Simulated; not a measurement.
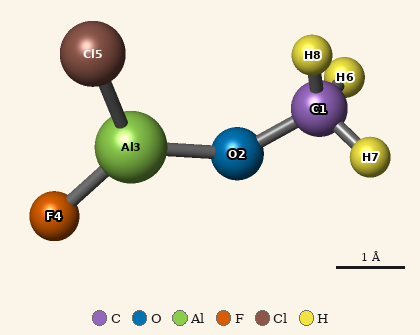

Fig. 1: The input geometry (ball-and-stick view, seen at a tilt; atoms are numbered from 1 in the order of the input). Sticks mark near contacts.

## CH3AlClFO (charge +1): single-point calculation

The run: single-point calculation of CH3AlClFO, charge +1, multiplicity 2. Method and program: MP2/6-31G*, UHF.

The geometry is that of the parent species in another charge or spin state. The geometry comes from this level: PBE0-D4/def2-TZVP.

The input
```yaml
crystal:
  periodic: [false, false, false]
  atoms:
    - {symbol: C, position_ang: [-0.623500, -0.334400, 1.085600]}
    - {symbol: O, position_ang: [0.309000, -0.603600, 0.074200]}
    - {symbol: Al, position_ang: [0.868700, 0.181400, -1.280700]}
    - {symbol: F, position_ang: [2.009500, -0.538900, -2.203500]}
    - {symbol: Cl, position_ang: [0.159600, 2.052200, -1.836800]}
    - {symbol: H, position_ang: [-0.125400, -0.347400, 2.059100]}
    - {symbol: H, position_ang: [-1.398200, -1.106400, 1.087900]}
    - {symbol: H, position_ang: [-1.107500, 0.640200, 0.958300]}
basis:
  gaussian:
    orbitals: 6-31G_st_-spherical.json
total_charge: 1
magnetization:
  spin_polarized: true
  initial_magnetization: 1
correlation:
  method: mp2
  frozen_orbitals: {Al: 5, C: 1, Cl: 5, F: 1, H: 0, O: 1}
accuracy: high
```

Launched with:
```bash
dft run run.yaml --threads 1 --pin off --max-ram 2610MiB --events-out events.jsonl --progress --plain --runs-dir runs
```

What the program printed
```
Functional definition: HF
  name "HF"
  exchange = exact_x
  correlation = 0
1819 factors; integrals over basis functions are off by at most 8.0e-9 eV
mean field evaluation 1: about -24894.5243 eV, gradient 3.9e1 eV
mean field evaluation 2: about -24894.5396 eV, gradient 3.9e1 eV
mean field evaluation 4: about -24900.8628 eV, gradient 4.0e0 eV
mean field evaluation 8: about -24901.6508 eV, gradient 3.4e-1 eV
mean field evaluation 16: about -24901.6527 eV, gradient 5.0e-8 eV
mean field evaluation 32: about -24900.4735 eV, gradient 5.8e-1 eV
mean field evaluation 64: about -24901.4305 eV, gradient 1.2e-1 eV
mean field evaluation 96: about -24901.6321 eV, gradient 1.5e-1 eV
mean field -24901.65273137 eV, -915.1188589314 hartree, gradient 5.0e-8 eV, S^2 0.759895; 9 other end points of the search recorded, 0 dependent functions left out
13 core orbitals not correlated: weight in the atoms' cores, before any rotation towards them, 1.000 or more for the frozen orbitals, at most 0.000 for the correlated occupied ones
reference -24901.65273137 eV, -915.1188589314 hartree; 15, 14 occupied and 56, 57 virtual orbitals, 1819 factors
second order -16.54834188 eV of doubles, -0.00000000 eV of singles
Total energy: -24918.20107325 eV, -915.7269992787 hartree
```

Key numbers

| quantity | value |
| --- | --- |
| outcome | converged |
| total energy | −915.726999 hartree |
| SCF energy | −915.118859 hartree |
| MP2 energy | −915.726999 hartree |
| correlation energy | −0.608140 hartree |
| basis functions | 84 |
| ⟨S²⟩ | 0.760 |
| SCF solution under orbital rotations | stable |
| hardware | 1 thread of Arm Neoverse V2, 24 GiB of memory available, shared host |
| wall time | 16 s |
| peak memory | 0.31 GiB |
